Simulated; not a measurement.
Run report: GeH4Cl, molecular dynamics (part 1 of 3)

The run: molecular dynamics of GeH4Cl, multiplicity 2. Method and program: UHF/def2-SVP.

It belongs to a series of runs on one base structure; here: dynamics from the highest image of the converged band. Figures and captions count atoms from 1; the log counts them from 0 in places.

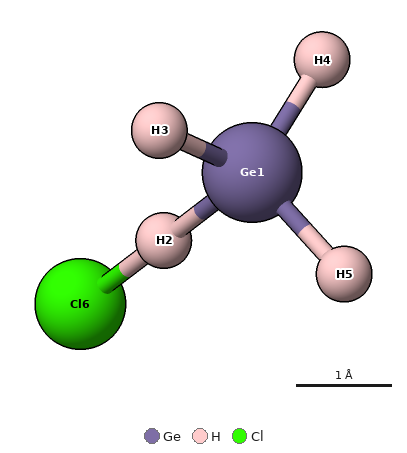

**Figure 1.** The structure as given in the input (ball-and-stick view, seen at a tilt; atoms are numbered from 1 in the order of the input). Sticks mark near contacts. Bond lengths as drawn: Cl–H 1.60 Å and Ge–H 1.53 to 1.71 Å.

The input:
```yaml
crystal:
  periodic: [false, false, false]
  atoms:
    - { symbol: Ge, position_ang: [-0.000385, 0.0, 0.005892] }
    - { symbol: H, position_ang: [-0.002293, 0.0, 1.717297] }
    - { symbol: H, position_ang: [1.462308, 0.0, -0.437673] }
    - { symbol: H, position_ang: [-0.730687, 1.26615, -0.441104] }
    - { symbol: H, position_ang: [-0.730687, -1.26615, -0.441104] }
    - { symbol: Cl, position_ang: [0.003344, 0.0, 3.318094] }
magnetization:
  spin_polarized: true
  initial_magnetization: 1
basis:
  gaussian: { orbitals: def2-SVP }
hamiltonian:
  xc: hf
md:
  timestep: 0.5
  n_steps: 200
  ensemble: nve
  temperature: 100.0
  initial_velocities: maxwell_boltzmann
  seed: 6236
```

Run on 1 thread of Arm Neoverse V1, 24 GiB of memory available, shared host.

Launched with:
```bash
dft run input.yaml --threads 1 --pin off --max-ram 2048MiB --backend cpu --events-out ev --progress --plain --runs-dir out
```

Output:
```
Engine: dft, aarch64-unknown-linux-gnu
Functional definition: HF
  exchange = exact_x
  correlation = 0
737 factors; integrals over basis functions are off by at most 3.7e-4 eV
mean field evaluation 1: about -69026.2459 eV, gradient 1.1e1 eV
mean field evaluation 2: about -69026.2472 eV, gradient 1.1e1 eV
mean field evaluation 4: about -69027.4771 eV, gradient 2.0e0 eV
mean field evaluation 8: about -69027.5628 eV, gradient 2.3e-1 eV
mean field -69027.56461311 eV, -2536.7162109682 hartree, gradient 1.4e-5 eV, S^2 0.779775; 0 other end points of the search recorded, 0 dependent functions left out
the calculation of the forces begins
reference -69027.56461311 eV, -2536.7162109682 hartree; 27, 26 occupied and 43, 44 virtual orbitals, 737 factors
md step     0: t =     0.00 fs  T =   100.0 K  F+E_penalty+E_count = -69027.56461311 eV  E_kin = 0.051704 eV  conserved = -69027.51290911 eV  (36 SCF iters)
these checks for a lower state are left out or cut short: starts, cluster_reference, orbital_swaps, neighbouring_geometries, increment
737 factors; integrals over basis functions are off by at most 3.6e-4 eV
mean field evaluation 16: about -69027.5637 eV, gradient 1.7e-2 eV
mean field -69027.56368865 eV, -2536.7161769947 hartree, gradient 3.4e-5 eV, S^2 0.779753; 0 other end points of the search recorded, 0 dependent functions left out
the calculation of the forces begins
reference -69027.56368865 eV, -2536.7161769947 hartree; 27, 26 occupied and 43, 44 virtual orbitals, 737 factors
md step     1: t =     0.50 fs  T =    98.2 K  F+E_penalty+E_count = -69027.56368865 eV  E_kin = 0.050784 eV  conserved = -69027.51290470 eV  (32 SCF iters)
[... from here on the SCF iterations and repeated set-up lines of each step are left out, up to the last step ...]
md step     2: t =     1.00 fs  T =    92.9 K  F+E_penalty+E_count = -69027.56090108 eV  E_kin = 0.048021 eV  conserved = -69027.51288005 eV  (32 SCF iters)
md step     3: t =     1.50 fs  T =    84.8 K  F+E_penalty+E_count = -69027.55666192 eV  E_kin = 0.043824 eV  conserved = -69027.51283827 eV  (32 SCF iters)
md step     4: t =     2.00 fs  T =    75.2 K  F+E_penalty+E_count = -69027.55164738 eV  E_kin = 0.038861 eV  conserved = -69027.51278684 eV  (32 SCF iters)
md step     5: t =     2.50 fs  T =    65.6 K  F+E_penalty+E_count = -69027.54667912 eV  E_kin = 0.033943 eV  conserved = -69027.51273631 eV  (32 SCF iters)
md step     6: t =     3.00 fs  T =    57.8 K  F+E_penalty+E_count = -69027.54255870 eV  E_kin = 0.029861 eV  conserved = -69027.51269788 eV  (31 SCF iters)
md step     7: t =     3.50 fs  T =    52.6 K  F+E_penalty+E_count = -69027.53989346 eV  E_kin = 0.027213 eV  conserved = -69027.51268034 eV  (32 SCF iters)
md step     8: t =     4.00 fs  T =    50.8 K  F+E_penalty+E_count = -69027.53896067 eV  E_kin = 0.026273 eV  conserved = -69027.51268743 eV  (32 SCF iters)
md step     9: t =     4.50 fs  T =    52.1 K  F+E_penalty+E_count = -69027.53964986 eV  E_kin = 0.026933 eV  conserved = -69027.51271669 eV  (31 SCF iters)
md step    10: t =     5.00 fs  T =    55.6 K  F+E_penalty+E_count = -69027.54150092 eV  E_kin = 0.028741 eV  conserved = -69027.51276022 eV  (32 SCF iters)
md step    11: t =     5.50 fs  T =    60.0 K  F+E_penalty+E_count = -69027.54382615 eV  E_kin = 0.031019 eV  conserved = -69027.51280709 eV  (32 SCF iters)
md step    12: t =     6.00 fs  T =    63.9 K  F+E_penalty+E_count = -69027.54587993 eV  E_kin = 0.033033 eV  conserved = -69027.51284645 eV  (32 SCF iters)
md step    13: t =     6.50 fs  T =    66.1 K  F+E_penalty+E_count = -69027.54702895 eV  E_kin = 0.034159 eV  conserved = -69027.51287003 eV  (32 SCF iters)
md step    14: t =     7.00 fs  T =    65.8 K  F+E_penalty+E_count = -69027.54688329 eV  E_kin = 0.034009 eV  conserved = -69027.51287380 eV  (32 SCF iters)
md step    15: t =     7.50 fs  T =    62.9 K  F+E_penalty+E_count = -69027.54536422 eV  E_kin = 0.032506 eV  conserved = -69027.51285782 eV  (32 SCF iters)
md step    16: t =     8.00 fs  T =    57.8 K  F+E_penalty+E_count = -69027.54270623 eV  E_kin = 0.029881 eV  conserved = -69027.51282568 eV  (32 SCF iters)
md step    17: t =     8.50 fs  T =    51.5 K  F+E_penalty+E_count = -69027.53940379 eV  E_kin = 0.026621 eV  conserved = -69027.51278301 eV  (32 SCF iters)
md step    18: t =     9.00 fs  T =    45.2 K  F+E_penalty+E_count = -69027.53612289 eV  E_kin = 0.023386 eV  conserved = -69027.51273642 eV  (31 SCF iters)
md step    19: t =     9.50 fs  T =    40.4 K  F+E_penalty+E_count = -69027.53359714 eV  E_kin = 0.020905 eV  conserved = -69027.51269240 eV  (32 SCF iters)
md step    20: t =    10.00 fs  T =    38.4 K  F+E_penalty+E_count = -69027.53252489 eV  E_kin = 0.019868 eV  conserved = -69027.51265654 eV  (31 SCF iters)
md step    21: t =    10.50 fs  T =    40.3 K  F+E_penalty+E_count = -69027.53347976 eV  E_kin = 0.020847 eV  conserved = -69027.51263315 eV  (31 SCF iters)
md step    22: t =    11.00 fs  T =    46.8 K  F+E_penalty+E_count = -69027.53684104 eV  E_kin = 0.024216 eV  conserved = -69027.51262518 eV  (45 SCF iters)
md step    23: t =    11.50 fs  T =    58.2 K  F+E_penalty+E_count = -69027.54274707 eV  E_kin = 0.030113 eV  conserved = -69027.51263401 eV  (31 SCF iters)
md step    24: t =    12.00 fs  T =    74.3 K  F+E_penalty+E_count = -69027.55107344 eV  E_kin = 0.038413 eV  conserved = -69027.51266011 eV  (32 SCF iters)
md step    25: t =    12.50 fs  T =    94.2 K  F+E_penalty+E_count = -69027.56143286 eV  E_kin = 0.048731 eV  conserved = -69027.51270222 eV  (31 SCF iters)
md step    26: t =    13.00 fs  T =   116.9 K  F+E_penalty+E_count = -69027.57319812 eV  E_kin = 0.060440 eV  conserved = -69027.51275765 eV  (31 SCF iters)
md step    27: t =    13.50 fs  T =   140.7 K  F+E_penalty+E_count = -69027.58554672 eV  E_kin = 0.072723 eV  conserved = -69027.51282352 eV  (32 SCF iters)
md step    28: t =    14.00 fs  T =   163.7 K  F+E_penalty+E_count = -69027.59752105 eV  E_kin = 0.084627 eV  conserved = -69027.51289360 eV  (32 SCF iters)
md step    29: t =    14.50 fs  T =   184.0 K  F+E_penalty+E_count = -69027.60811679 eV  E_kin = 0.095154 eV  conserved = -69027.51296327 eV  (31 SCF iters)
md step    30: t =    15.00 fs  T =   199.9 K  F+E_penalty+E_count = -69027.61638083 eV  E_kin = 0.103357 eV  conserved = -69027.51302368 eV  (31 SCF iters)
md step    31: t =    15.50 fs  T =   209.8 K  F+E_penalty+E_count = -69027.62153805 eV  E_kin = 0.108472 eV  conserved = -69027.51306565 eV  (31 SCF iters)
md step    32: t =    16.00 fs  T =   212.8 K  F+E_penalty+E_count = -69027.62312796 eV  E_kin = 0.110048 eV  conserved = -69027.51307979 eV  (31 SCF iters)
md step    33: t =    16.50 fs  T =   209.0 K  F+E_penalty+E_count = -69027.62114081 eV  E_kin = 0.108083 eV  conserved = -69027.51305820 eV  (33 SCF iters)
md step    34: t =    17.00 fs  T =   199.5 K  F+E_penalty+E_count = -69027.61612411 eV  E_kin = 0.103126 eV  conserved = -69027.51299764 eV  (32 SCF iters)
md step    35: t =    17.50 fs  T =   186.3 K  F+E_penalty+E_count = -69027.60921511 eV  E_kin = 0.096313 eV  conserved = -69027.51290248 eV  (33 SCF iters)
md step    36: t =    18.00 fs  T =   172.6 K  F+E_penalty+E_count = -69027.60205288 eV  E_kin = 0.089265 eV  conserved = -69027.51278767 eV  (34 SCF iters)
md step    37: t =    18.50 fs  T =   162.2 K  F+E_penalty+E_count = -69027.59653557 eV  E_kin = 0.083857 eV  conserved = -69027.51267817 eV  (34 SCF iters)
md step    38: t =    19.00 fs  T =   158.3 K  F+E_penalty+E_count = -69027.59443384 eV  E_kin = 0.081831 eV  conserved = -69027.51260276 eV  (36 SCF iters)
md step    39: t =    19.50 fs  T =   163.2 K  F+E_penalty+E_count = -69027.59694370 eV  E_kin = 0.084357 eV  conserved = -69027.51258675 eV  (40 SCF iters)
md step    40: t =    20.00 fs  T =   177.3 K  F+E_penalty+E_count = -69027.60431099 eV  E_kin = 0.091670 eV  conserved = -69027.51264056 eV  (40 SCF iters)
md step    41: t =    20.50 fs  T =   199.1 K  F+E_penalty+E_count = -69027.61568184 eV  E_kin = 0.102928 eV  conserved = -69027.51275423 eV  (36 SCF iters)
md step    42: t =    21.00 fs  T =   225.1 K  F+E_penalty+E_count = -69027.62926189 eV  E_kin = 0.116363 eV  conserved = -69027.51289935 eV  (38 SCF iters)
md step    43: t =    21.50 fs  T =   250.9 K  F+E_penalty+E_count = -69027.64275134 eV  E_kin = 0.129712 eV  conserved = -69027.51303897 eV  (39 SCF iters)
md step    44: t =    22.00 fs  T =   272.3 K  F+E_penalty+E_count = -69027.65391026 eV  E_kin = 0.140769 eV  conserved = -69027.51314094 eV  (37 SCF iters)
md step    45: t =    22.50 fs  T =   286.0 K  F+E_penalty+E_count = -69027.66106356 eV  E_kin = 0.147878 eV  conserved = -69027.51318578 eV  (37 SCF iters)
md step    46: t =    23.00 fs  T =   290.6 K  F+E_penalty+E_count = -69027.66340667 eV  E_kin = 0.150236 eV  conserved = -69027.51317096 eV  (36 SCF iters)
md step    47: t =    23.50 fs  T =   286.1 K  F+E_penalty+E_count = -69027.66105730 eV  E_kin = 0.147949 eV  conserved = -69027.51310795 eV  (37 SCF iters)
md step    48: t =    24.00 fs  T =   274.4 K  F+E_penalty+E_count = -69027.65489477 eV  E_kin = 0.141879 eV  conserved = -69027.51301528 eV  (37 SCF iters)
md step    49: t =    24.50 fs  T =   257.9 K  F+E_penalty+E_count = -69027.64628055 eV  E_kin = 0.133368 eV  conserved = -69027.51291290 eV  (120 SCF iters)
md step    50: t =    25.00 fs  T =   239.7 K  F+E_penalty+E_count = -69027.63675371 eV  E_kin = 0.123936 eV  conserved = -69027.51281754 eV  (36 SCF iters)
md step    51: t =    25.50 fs  T =   222.5 K  F+E_penalty+E_count = -69027.62777210 eV  E_kin = 0.115032 eV  conserved = -69027.51273996 eV  (37 SCF iters)
md step    52: t =    26.00 fs  T =   208.6 K  F+E_penalty+E_count = -69027.62053585 eV  E_kin = 0.107850 eV  conserved = -69027.51268565 eV  (33 SCF iters)
md step    53: t =    26.50 fs  T =   199.7 K  F+E_penalty+E_count = -69027.61589482 eV  E_kin = 0.103239 eV  conserved = -69027.51265547 eV  (33 SCF iters)
md step    54: t =    27.00 fs  T =   196.7 K  F+E_penalty+E_count = -69027.61432826 eV  E_kin = 0.101681 eV  conserved = -69027.51264694 eV  (33 SCF iters)
md step    55: t =    27.50 fs  T =   199.8 K  F+E_penalty+E_count = -69027.61597550 eV  E_kin = 0.103319 eV  conserved = -69027.51265629 eV  (36 SCF iters)
md step    56: t =    28.00 fs  T =   208.9 K  F+E_penalty+E_count = -69027.62069545 eV  E_kin = 0.108016 eV  conserved = -69027.51267985 eV  (37 SCF iters)
md step    57: t =    28.50 fs  T =   223.2 K  F+E_penalty+E_count = -69027.62813237 eV  E_kin = 0.115422 eV  conserved = -69027.51271083 eV  (36 SCF iters)
md step    58: t =    29.00 fs  T =   241.8 K  F+E_penalty+E_count = -69027.63779097 eV  E_kin = 0.125042 eV  conserved = -69027.51274921 eV  (36 SCF iters)
md step    59: t =    29.50 fs  T =   263.6 K  F+E_penalty+E_count = -69027.64907798 eV  E_kin = 0.136285 eV  conserved = -69027.51279256 eV  (36 SCF iters)
md step    60: t =    30.00 fs  T =   287.2 K  F+E_penalty+E_count = -69027.66133721 eV  E_kin = 0.148497 eV  conserved = -69027.51284051 eV  (37 SCF iters)
md step    61: t =    30.50 fs  T =   311.3 K  F+E_penalty+E_count = -69027.67386050 eV  E_kin = 0.160967 eV  conserved = -69027.51289320 eV  (39 SCF iters)
md step    62: t =    31.00 fs  T =   334.5 K  F+E_penalty+E_count = -69027.68589252 eV  E_kin = 0.172943 eV  conserved = -69027.51294964 eV  (39 SCF iters)
md step    63: t =    31.50 fs  T =   355.2 K  F+E_penalty+E_count = -69027.69665115 eV  E_kin = 0.183646 eV  conserved = -69027.51300552 eV  (39 SCF iters)
md step    64: t =    32.00 fs  T =   372.0 K  F+E_penalty+E_count = -69027.70539256 eV  E_kin = 0.192340 eV  conserved = -69027.51305252 eV  (40 SCF iters)
md step    65: t =    32.50 fs  T =   383.8 K  F+E_penalty+E_count = -69027.71153957 eV  E_kin = 0.198462 eV  conserved = -69027.51307767 eV  (40 SCF iters)
md step    66: t =    33.00 fs  T =   390.3 K  F+E_penalty+E_count = -69027.71487128 eV  E_kin = 0.201805 eV  conserved = -69027.51306671 eV  (37 SCF iters)
md step    67: t =    33.50 fs  T =   392.1 K  F+E_penalty+E_count = -69027.71572528 eV  E_kin = 0.202715 eV  conserved = -69027.51301043 eV  (38 SCF iters)
md step    68: t =    34.00 fs  T =   391.1 K  F+E_penalty+E_count = -69027.71511842 eV  E_kin = 0.202206 eV  conserved = -69027.51291222 eV  (38 SCF iters)
md step    69: t =    34.50 fs  T =   390.5 K  F+E_penalty+E_count = -69027.71467553 eV  E_kin = 0.201882 eV  conserved = -69027.51279332 eV  (41 SCF iters)
md step    70: t =    35.00 fs  T =   393.8 K  F+E_penalty+E_count = -69027.71629642 eV  E_kin = 0.203608 eV  conserved = -69027.51268865 eV  (42 SCF iters)
md step    71: t =    35.50 fs  T =   404.2 K  F+E_penalty+E_count = -69027.72161312 eV  E_kin = 0.208976 eV  conserved = -69027.51263695 eV  (42 SCF iters)
md step    72: t =    36.00 fs  T =   423.1 K  F+E_penalty+E_count = -69027.73141187 eV  E_kin = 0.218749 eV  conserved = -69027.51266269 eV  (41 SCF iters)
md step    73: t =    36.50 fs  T =   449.7 K  F+E_penalty+E_count = -69027.74527353 eV  E_kin = 0.232510 eV  conserved = -69027.51276346 eV  (42 SCF iters)
md step    74: t =    37.00 fs  T =   481.0 K  F+E_penalty+E_count = -69027.76161456 eV  E_kin = 0.248705 eV  conserved = -69027.51290993 eV  (41 SCF iters)
md step    75: t =    37.50 fs  T =   512.7 K  F+E_penalty+E_count = -69027.77813082 eV  E_kin = 0.265073 eV  conserved = -69027.51305803 eV  (42 SCF iters)
md step    76: t =    38.00 fs  T =   540.2 K  F+E_penalty+E_count = -69027.79246305 eV  E_kin = 0.279295 eV  conserved = -69027.51316820 eV  (42 SCF iters)
md step    77: t =    38.50 fs  T =   560.1 K  F+E_penalty+E_count = -69027.80281697 eV  E_kin = 0.289601 eV  conserved = -69027.51321588 eV  (42 SCF iters)
md step    78: t =    39.00 fs  T =   570.8 K  F+E_penalty+E_count = -69027.80834468 eV  E_kin = 0.295147 eV  conserved = -69027.51319803 eV  (42 SCF iters)
md step    79: t =    39.50 fs  T =   572.6 K  F+E_penalty+E_count = -69027.80921014 eV  E_kin = 0.296082 eV  conserved = -69027.51312834 eV  (42 SCF iters)
md step    80: t =    40.00 fs  T =   567.4 K  F+E_penalty+E_count = -69027.80639817 eV  E_kin = 0.293369 eV  conserved = -69027.51302871 eV  (42 SCF iters)
md step    81: t =    40.50 fs  T =   557.9 K  F+E_penalty+E_count = -69027.80138578 eV  E_kin = 0.288464 eV  conserved = -69027.51292204 eV  (42 SCF iters)
md step    82: t =    41.00 fs  T =   547.3 K  F+E_penalty+E_count = -69027.79579114 eV  E_kin = 0.282965 eV  conserved = -69027.51282656 eV  (42 SCF iters)
md step    83: t =    41.50 fs  T =   538.3 K  F+E_penalty+E_count = -69027.79108333 eV  E_kin = 0.278329 eV  conserved = -69027.51275428 eV  (41 SCF iters)
md step    84: t =    42.00 fs  T =   533.2 K  F+E_penalty+E_count = -69027.78838771 eV  E_kin = 0.275677 eV  conserved = -69027.51271057 eV  (40 SCF iters)
md step    85: t =    42.50 fs  T =   533.2 K  F+E_penalty+E_count = -69027.78839320 eV  E_kin = 0.275697 eV  conserved = -69027.51269644 eV  (42 SCF iters)
md step    86: t =    43.00 fs  T =   538.9 K  F+E_penalty+E_count = -69027.79133955 eV  E_kin = 0.278633 eV  conserved = -69027.51270649 eV  (43 SCF iters)
md step    87: t =    43.50 fs  T =   549.9 K  F+E_penalty+E_count = -69027.79707468 eV  E_kin = 0.284339 eV  conserved = -69027.51273569 eV  (42 SCF iters)
md step    88: t =    44.00 fs  T =   565.5 K  F+E_penalty+E_count = -69027.80514067 eV  E_kin = 0.292363 eV  conserved = -69027.51277734 eV  (43 SCF iters)
md step    89: t =    44.50 fs  T =   584.2 K  F+E_penalty+E_count = -69027.81487975 eV  E_kin = 0.302055 eV  conserved = -69027.51282515 eV  (43 SCF iters)
md step    90: t =    45.00 fs  T =   604.7 K  F+E_penalty+E_count = -69027.82553423 eV  E_kin = 0.312661 eV  conserved = -69027.51287326 eV  (43 SCF iters)
```

The run behind this (6 atoms in its input) took 7.6 min of wall time on one thread of Arm Neoverse V1. The machine was shared, so the time is rough. The program was a development build.
